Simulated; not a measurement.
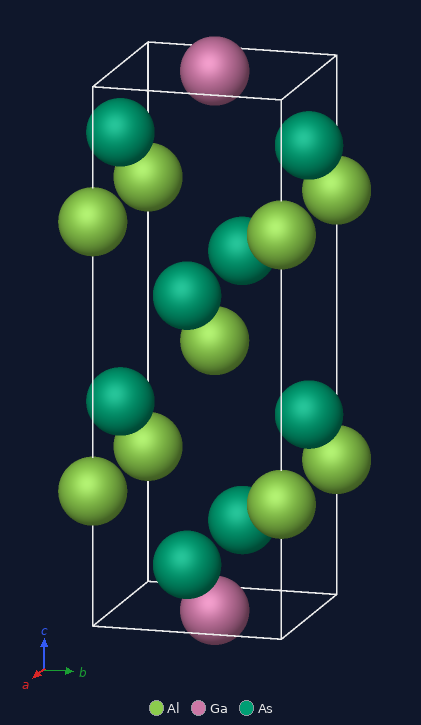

Spheres-only drawing of the structure, looking slightly off an axis. The lines enclose the simulation cell; boundary atoms appear with their images.

```
CELL_PARAMETERS angstrom
4.05548 0.00000 0.00000
0.00000 4.05548 0.00000
0.00000 0.00000 11.45583
ATOMIC_POSITIONS crystal
Al 0.00000 0.00000 0.74976
Al 0.00000 0.00000 0.25024
Al 0.50000 0.50000 0.50000
Ga 0.50000 0.50000 0.00000
As 0.50000 0.00000 0.87413
As 0.00000 0.50000 0.12587
As 0.50000 0.00000 0.37511
As 0.00000 0.50000 0.62489
```

All computed values are from the program, DFT PBE, scalar-relativistic, plane waves, PAW. Settings: plane-wave cutoff 420 eV, an 8×8×4 k-point grid, Gaussian smearing of 0.02 eV, no spin polarisation.

Q: Give the Bader charge of each element.

A: Al +1.95 e; Ga +0.69 e; As -1.94 to -1.32 e.

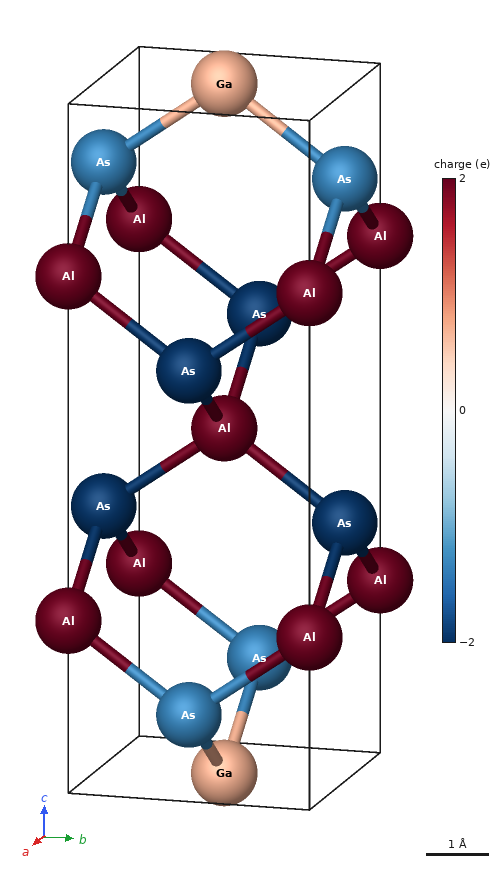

The atoms coloured by those charges.

The structure comes from a structure type filled with these elements by a generator (whether the compound takes this form wasn't checked). Earlier steps of the study, as a rule a relaxation of our own, may have changed the cell and positions, so they can lie some per cent off the listed ones. The program was used for an electronic-structure calculation on it.

Timing: the PBE single point behind this (8 atoms in its input) took 1.7 min on 4 threads of Arm Neoverse V1, with a peak memory of 1.2 GiB. Launch command: `dft run input.yaml --threads 4 --pin off --max-ram 8192MiB --backend cpu --events-out ev --progress --plain --runs-dir out`. The host was shared, and the program was a development build.
